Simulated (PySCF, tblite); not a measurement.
# C5H10AsN: geometry, infrared bands and NMR shifts

What infrared bands and NMR shifts should C5H10AsN (`C#C[C@@H](C[AsH2])NC`) show?

Programs: tblite 0.8.0 and PySCF 2.14.0, with density-fitted response routines of our own. Each step states its level of theory. These are calculated values for one molecule in the gas phase, unless marked as measured. Atoms are numbered from 0 throughout.

## Step 1: The molecule as given

17 atoms, charge 0, multiplicity 1; geometry from: force field or distance geometry start.

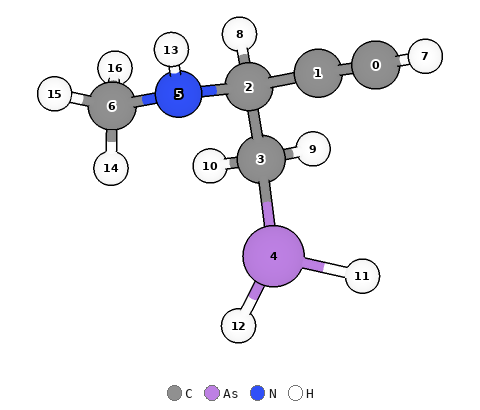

As it starts; carbon grey, arsenic purple, nitrogen blue, hydrogen white, atoms numbered.

## Step 2: Optimising the geometry with GFN2-xTB

Job settings and geometry (Å):

```
{"job": {"kind": "relax", "xc": "GFN2-xTB", "basis": "xTB"}, "charge": 0, "multiplicity": 1}
C      1.250100     2.603000     0.835500
C      0.532100     1.753700     0.344800
C     -0.297700     0.683100    -0.241900
C      0.572900    -0.330900    -0.892200
As     1.814100    -1.220600     0.340000
N     -1.100600     0.077700     0.800800
C     -1.906000    -0.943900     0.205500
H      1.854100     3.361800     1.276400
H     -1.010400     1.118500    -0.977700
H      1.110900     0.173200    -1.704300
H     -0.074500    -1.089800    -1.387500
H      3.211600    -0.537900     0.331700
H      2.024600    -2.676000    -0.199100
H     -1.616700     0.748600     1.387900
H     -1.290000    -1.839000     0.068000
H     -2.761300    -1.235200     0.876500
H     -2.320200    -0.634400    -0.775200
```

Command:

```
> OMP_NUM_THREADS=1 python probes_run.py task.json out
```

One launch serves the whole session: the jobs run in the order shown.

The program printed:

```text
step      E/eV     max force
  0    -570.42920    2.780
  1    -570.66240    3.500
  2    -570.72105    4.274
  3    -570.95484    1.037
  4    -571.06847    1.228
  5    -571.16497    1.189
  6    -571.23122    0.787
  7    -571.28284    0.599
  8    -571.30389    0.401
  9    -571.31482    0.339
 10    -571.32526    0.281
 11    -571.33505    0.331
 12    -571.34333    0.317
 13    -571.34918    0.258
 14    -571.35464    0.198
 15    -571.35979    0.175
 16    -571.36330    0.144
 17    -571.36535    0.131
 18    -571.36699    0.108
 19    -571.36876    0.139
 20    -571.37070    0.128
 21    -571.37284    0.124
 22    -571.37556    0.131
 23    -571.37923    0.194
 24    -571.38325    0.211
 25    -571.38634    0.133
 26    -571.38823    0.097
 27    -571.38989    0.149
 28    -571.39229    0.209
 29    -571.39511    0.184
 30    -571.39736    0.119
 31    -571.39894    0.114
 32    -571.40057    0.136
 33    -571.40257    0.177
 34    -571.40516    0.158
 35    -571.40832    0.148
 36    -571.41177    0.125
 37    -571.41545    0.180
 38    -571.41975    0.188
 39    -571.42438    0.157
 40    -571.42752    0.245
 41    -571.42874    0.261
 42    -571.43355    0.154
 43    -571.43635    0.122
 44    -571.43999    0.122
 45    -571.44301    0.118
 46    -571.44653    0.142
 47    -571.44978    0.151
 48    -571.45288    0.134
 49    -571.45562    0.155
 50    -571.45883    0.155
 51    -571.46248    0.173
 52    -571.46505    0.118
 53    -571.46762    0.112
 54    -571.47030    0.127
 55    -571.47236    0.118
 56    -571.47431    0.096
 57    -571.47607    0.131
 58    -571.47758    0.157
 59    -571.47898    0.109
 60    -571.48034    0.076
 61    -571.48117    0.086
 62    -571.48296    0.108
 63    -571.48467    0.132
 64    -571.48669    0.116
 65    -571.48834    0.086
 66    -571.48955    0.072
 67    -571.49055    0.064
 68    -571.49162    0.066
 69    -571.49257    0.057
 70    -571.49318    0.048
 71    -571.49347    0.046
 72    -571.49371    0.038
 73    -571.49388    0.024
 74    -571.49402    0.019
 75    -571.49414    0.021
 76    -571.49423    0.020
 77    -571.49430    0.019
 78    -571.49437    0.019
 79    -571.49446    0.020
 80    -571.49458    0.027
 81    -571.49472    0.026
 82    -571.49485    0.029
 83    -571.49494    0.028
 84    -571.49501    0.021
 85    -571.49511    0.022
 86    -571.49521    0.023
 87    -571.49529    0.020
 88    -571.49534    0.021
 89    -571.49537    0.018
 90    -571.49541    0.017
 91    -571.49546    0.018
 92    -571.49551    0.014
 93    -571.49553    0.013
 94    -571.49555    0.014
 95    -571.49558    0.014
 96    -571.49560    0.010
 97    -571.49562    0.006
```

Relaxation path: (not every step is listed)

| step | energy from step 0 (eV) | largest force (eV/Å) |
| --- | --- | --- |
| 0 | 0.0000 | 2.7800 |
| 1 | -0.2332 | 3.5004 |
| 2 | -0.2918 | 4.2743 |
| 3 | -0.5256 | 1.0368 |
| 4 | -0.6393 | 1.2283 |
| 5 | -0.7358 | 1.1892 |
| 6 | -0.8020 | 0.7870 |
| 7 | -0.8536 | 0.5993 |
| 8 | -0.8747 | 0.4013 |
| 16 | -0.9341 | 0.1438 |
| 24 | -0.9540 | 0.2115 |
| 32 | -0.9714 | 0.1356 |
| 40 | -0.9983 | 0.2450 |
| 48 | -1.0237 | 0.1337 |
| 56 | -1.0451 | 0.0955 |
| 64 | -1.0575 | 0.1164 |
| 72 | -1.0645 | 0.0378 |
| 80 | -1.0654 | 0.0270 |
| 88 | -1.0661 | 0.0209 |
| 92 | -1.0663 | 0.0136 |
| 93 | -1.0663 | 0.0130 |
| 94 | -1.0663 | 0.0137 |
| 95 | -1.0664 | 0.0140 |
| 96 | -1.0664 | 0.0099 |
| 97 | -1.0664 | 0.0061 |

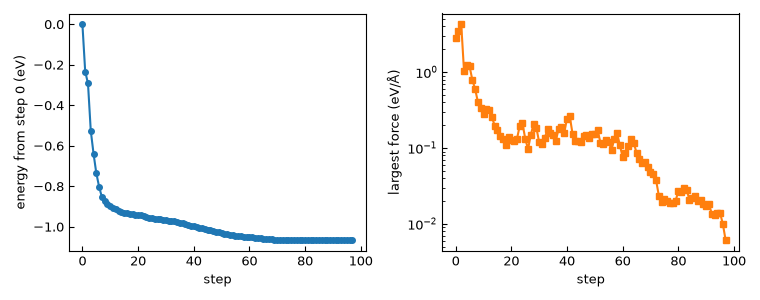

Energy and largest force along the relaxation.

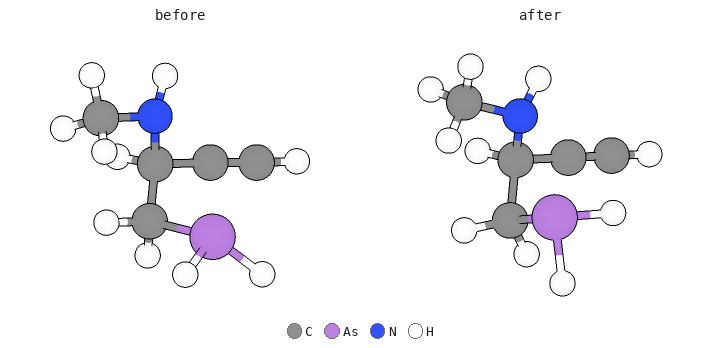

The geometry before (left) and after (right).

Close pairs (by a distance rule), those that changed most:

```csv
bond,before (Å),after (Å),change (Å)
As4–H11,1.555,1.495,-0.060
As4–H12,1.566,1.516,-0.050
C2–C3,1.486,1.533,+0.046
C6–H15,1.125,1.088,-0.037
C3–As4,1.962,1.986,+0.024
C1–C2,1.476,1.452,-0.024
C3–H10,1.114,1.094,-0.019
C0–C1,1.216,1.197,-0.019
```

The final coordinates are the input of the step that follows.

## Step 3: Infrared spectrum with GFN2-xTB

Job settings and geometry (Å):

```
{"job": {"kind": "ir", "xc": "GFN2-xTB", "basis": "xTB"}, "charge": 0, "multiplicity": 1}
C      1.194595     2.624051     0.659968
C      0.558039     1.713773     0.214308
C     -0.221329     0.614990    -0.328719
C      0.707243    -0.372104    -1.044730
As     1.354514    -1.655909     0.325642
N     -0.880790    -0.089611     0.773036
C     -1.976899    -0.929426     0.335755
H      1.758521     3.421916     1.042340
H     -0.961738     1.042404    -1.035035
H      1.527839     0.159987    -1.529454
H      0.159781    -0.917128    -1.819769
H      2.187088    -0.643686     1.044617
H      2.575955    -2.055072    -0.479352
H     -1.220424     0.590242     1.448429
H     -1.578026    -1.759147    -0.253459
H     -2.475404    -1.344427     1.209492
H     -2.715965    -0.388823    -0.274054
```

The program printed:

```text
mode    cm-1     km/mol
  1      66.5      0.31
  2     109.2      1.08
  3     144.4      0.76
  4     150.0      6.67
  5     209.4      1.42
  6     211.2      4.50
  7     249.0      6.70
  8     318.4      3.10
  9     409.7     11.48
 10     470.4      0.24
 11     511.2     39.31
 12     600.5      8.07
 13     657.5     12.77
 14     662.7     19.78
 15     672.0      7.46
 16     768.3     18.75
 17     832.6     59.24
 18     854.6     87.98
 19     914.4     18.18
 20     992.5     24.85
 21    1011.5    138.05
 22    1043.7      8.72
 23    1108.9     15.95
 24    1127.2     18.29
 25    1159.1      3.16
 26    1164.9      5.58
 27    1192.3      6.19
 28    1268.5     22.93
 29    1297.0      4.92
 30    1383.9     16.25
 31    1419.0      2.62
 32    1455.7      0.49
 33    1481.7      2.18
 34    1489.3      5.92
 35    1843.2    857.71
 36    1974.4    613.00
 37    2287.3      5.73
 38    2748.3    109.24
 39    2868.8     94.36
 40    2925.6     62.02
 41    2961.3     24.80
 42    2963.7     44.97
 43    3028.6     27.71
 44    3347.9      5.00
 45    3393.6      3.93
```

Which atoms move in the most intense modes:

```
cm⁻¹  km/mol                                 atoms
 833    59.2  H11 30 %, C3 23 %, H10 15 %, H9 12 %
 855    88.0                     H13 55 %, N5 12 %
1012   138.1                    H12 49 %, H11 49 %
1843   857.7                              H12 99 %
1974   613.0                              H11 99 %
2748   109.2                               H8 94 %
2869    94.4                              H16 92 %
2926    62.0                              H10 87 %
```

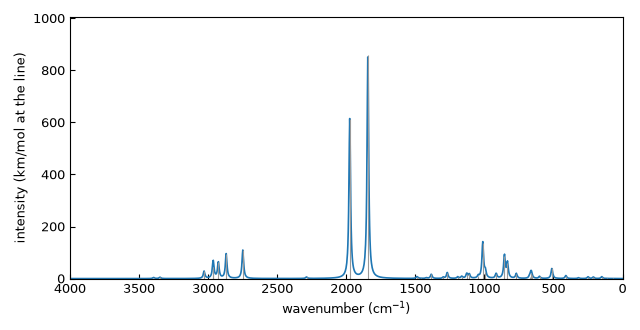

The infrared spectrum from these modes, unscaled. Lines are broadened to a width of 14 cm⁻¹ (Lorentzian).

## Step 4: NMR shieldings: PBE0/pcSseg-1

Same as in step 3 but for these lines:

```diff
@@ -1,2 +1,2 @@
-{"job": {"kind": "ir", "xc": "GFN2-xTB", "basis": "xTB"}, "charge": 0, "multiplicity": 1}
+{"job": {"kind": "nmr", "xc": "PBE0", "basis": "pcSseg-1"}, "charge": 0, "multiplicity": 1}
 C      1.194595     2.624051     0.659968
```

With the program's defaults for keys left out, this is: GIAO PBE0/pcSseg-1 NMR shielding, non-relativistic, gas phase.

The program printed:

```text
coarse grid: 63072 points
cycle   1  E = -2486.1755984781  dE = -6.751e-02  |g| = 7.794e-01  |ddm| = 3.905e+00
cycle   2  E = -2486.1801650672  dE = -4.567e-03  |g| = 6.110e-01  |ddm| = 9.857e-01
cycle   3  E = -2486.2294840387  dE = -4.932e-02  |g| = 1.287e-01  |ddm| = 5.570e-01
cycle   4  E = -2486.2326906989  dE = -3.207e-03  |g| = 4.357e-02  |ddm| = 1.493e-01
cycle   5  E = -2486.2330916116  dE = -4.009e-04  |g| = 7.402e-03  |ddm| = 4.101e-02
cycle   6  E = -2486.2331010332  dE = -9.422e-06  |g| = 3.973e-03  |ddm| = 9.927e-03
cycle   7  E = -2486.2331046715  dE = -3.638e-06  |g| = 1.248e-03  |ddm| = 3.492e-03
final grid: 133832 points
cycle   8  E = -2486.2331943620  dE =  1.066e-06  |g| = 2.502e-03  |ddm| = 5.006e-03
cycle   9  E = -2486.2331884409  dE =  5.921e-06  |g| = 5.493e-03  |ddm| = 5.928e-03
cycle  10  E = -2486.2331958910  dE = -7.450e-06  |g| = 2.894e-04  |ddm| = 3.988e-03
cycle  11  E = -2486.2331959096  dE = -1.852e-08  |g| = 2.819e-05  |ddm| = 3.046e-04
cycle  12  E = -2486.2331959097  dE = -1.414e-10  |g| = 8.896e-06  |ddm| = 3.676e-05
converged SCF energy = -2486.2331959097

GIAO shielding tensors (ppm)
atom      isotropic    diamagn.    paramagn.     s11        s22        s33       span
  0 C      109.106     258.722    -149.616     37.836     45.949    243.532    205.695
  1 C       95.473     260.442    -164.969    -15.470      2.715    299.174    314.645
  2 C      136.737     242.415    -105.677    117.796    133.913    158.503     40.706
  3 C      160.402     248.273     -87.871    127.554    164.411    189.243     61.689
  4 As    1777.959    2872.853   -1094.894   1650.021   1770.026   1913.829    263.807
  5 N      202.040     319.070    -117.030    168.813    194.246    243.061     74.248
  6 C      150.410     243.608     -93.198    120.420    146.511    184.300     63.880
  7 H       30.001      34.649      -4.648     24.610     25.077     40.314     15.704
  8 H       28.170      28.832      -0.662     24.542     26.303     33.666      9.125
  9 H       29.049      30.245      -1.196     23.728     27.489     35.930     12.202
 10 H       29.717      30.562      -0.844     25.348     27.466     36.338     10.990
 11 H       28.499      28.942      -0.443     20.105     25.847     39.545     19.440
 12 H       29.107      28.593       0.514     21.998     23.656     41.667     19.669
 13 H       30.673      32.555      -1.882     21.408     30.548     40.064     18.656
 14 H       29.168      29.143       0.025     24.018     29.485     34.000      9.981
 15 H       29.114      27.505       1.609     24.638     26.026     36.678     12.040
 16 H       29.623      27.982       1.641     24.778     27.095     36.995     12.216
```

Run time: 36 s. Hardware: 1 thread of Arm Neoverse V1, shared host; peak memory 0.99 GiB.

Shifts follow as δ = σ(reference) − σ, with reference shieldings (ppm) from runs at the same level and on the same kind of geometry: ¹H TMS 31.72, ¹³C TMS 186.9, ¹⁵N NH3 267.7, ⁷⁵As AsH3 1989. The references are single molecules in the gas phase, so shifts against H2O, NH3, PH3, H3PO4 or CFCl3 are not on the usual liquid scales and can be off by tens of ppm. Shifts against hydride references such as AlH4− lie on their own scale. Atoms listed in one row are averaged.

```
        atoms                                   environment  σ (ppm)  δ (ppm)
           C1                                 alkyne carbon     95.5     91.5
           C0                        terminal alkyne carbon    109.1     77.8
           C2                propargylic sp3 CH bonded to N    136.7     50.2
           C6                     methyl carbon bonded to N    150.4     36.5
           C3                          sp3 CH2 bonded to As    160.4     26.5
           H8  hydrogen on a propargylic sp3 CH bonded to N    28.17     3.55
     H11, H12            hydrogen on an arsenic bonded to C    28.80     2.91
           H9           hydrogen on an sp3 CH2 bonded to As    29.05     2.67
H14, H15, H16       hydrogen on a methyl carbon bonded to N    29.30     2.42
          H10           hydrogen on an sp3 CH2 bonded to As    29.72     2.00
           H7          hydrogen on a terminal alkyne carbon    30.00     1.72
          H13                 hydrogen on an amine nitrogen    30.67     1.04
          As4                      arsenic bonded to C, 2 H     1778      211
           N5                                amine nitrogen    202.0     65.7
```

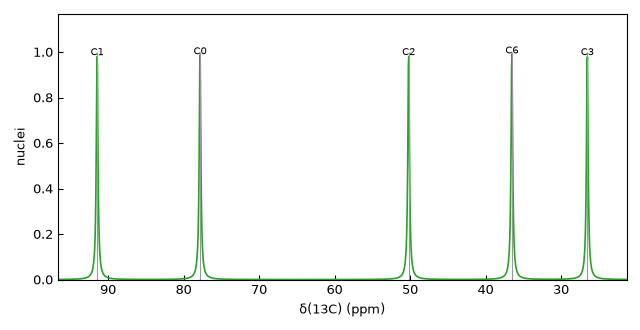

¹³C lines at the computed shifts, without couplings. Lines are broadened to a width of 0.26 ppm (Lorentzian).

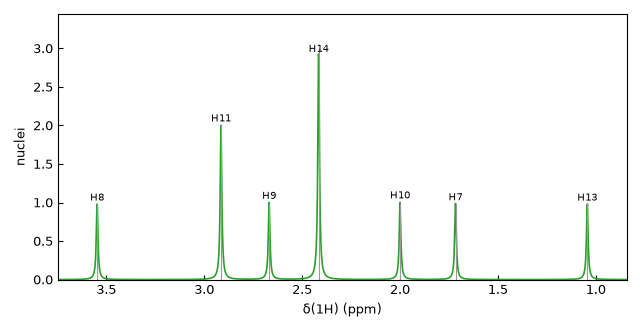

¹H lines at the computed shifts, without couplings. Lines are broadened to a width of 0.01 ppm (Lorentzian).

Charges from the same density, by scheme (e):

```csv
atoms,Mulliken,IAO,Hirshfeld,ESP fit
C0,-0.39,-0.24,-0.11,-0.39
C1,0.36,-0.03,-0.04,-0.08
C2,-0.15,-0.02,0.03,0.21
C3,-0.31,-0.44,-0.12,-0.26
As4,0.01,0.23,0.12,-0.16
N5,-0.48,-0.39,-0.14,-0.46
C6,-0.10,-0.31,-0.07,-0.40
```

Mulliken charges:

C0 -0.39; C1 0.36; C2 -0.15; C3 -0.31; As4 0.01; N5 -0.48; C6 -0.10; H7 0.04; H8 0.14; H9 0.16; H10 0.14; H11 0.05; H12 0.01; H13 0.19; H14 0.12; H15 0.12; H16 0.09

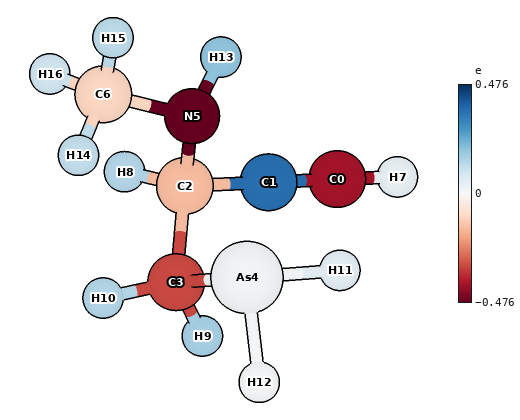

Mulliken charges, as colours on the atoms.

Mayer bond orders: C0–C1 2.50, C1–C2 0.96, C2–C3 1.01, C3–As4 0.98, C2–N5 1.01, N5–C6 0.99.

## Step 5: What came out

| quantity | value |
| --- | --- |
| strongest single infrared mode (GFN2-xTB) | 1843 cm⁻¹, 858 km/mol |
| zero-point energy (GFN2-xTB) | 82.6 kcal/mol |
| ¹³C shifts against TMS (PBE0/pcSseg-1) | 91.5, 77.8, 50.2, 36.5, 26.5 ppm |
| ¹H shifts against TMS (PBE0/pcSseg-1, means over atoms taken as alike) | 3.55, 2.91, 2.67, 2.42, 2.00, 1.72, 1.04 ppm |
| ⁷⁵As shifts against AsH3 (PBE0/pcSseg-1) | 211 ppm |
| ¹⁵N shifts against NH3 (PBE0/pcSseg-1) | 65.7 ppm |

In words: Relaxing lowered the energy by 1.066 eV in 97 steps; the close pair that moved most is As4–H11, from 1.555 to 1.495 Å. All 45 modes are real, so the xTB geometry is a minimum. The strongest single mode, at 1843 cm⁻¹, moves mainly H12. GFN2-xTB is a fitted tight-binding method: band positions and strengths are rough. Its intensities can rank the bands wrongly. H8 (hydrogen on a propargylic sp3 CH bonded to N) lies farthest downfield among hydrogen, at 3.55 ppm; its carbon carries N, which withdraws density. At PBE0/pcSseg-1: Shielding is most anisotropic at C1 (span 315 ppm, paramagnetic term -165 ppm). Spin-orbit coupling is left out, which matters for shieldings and couplings at and beside the heavy atoms.
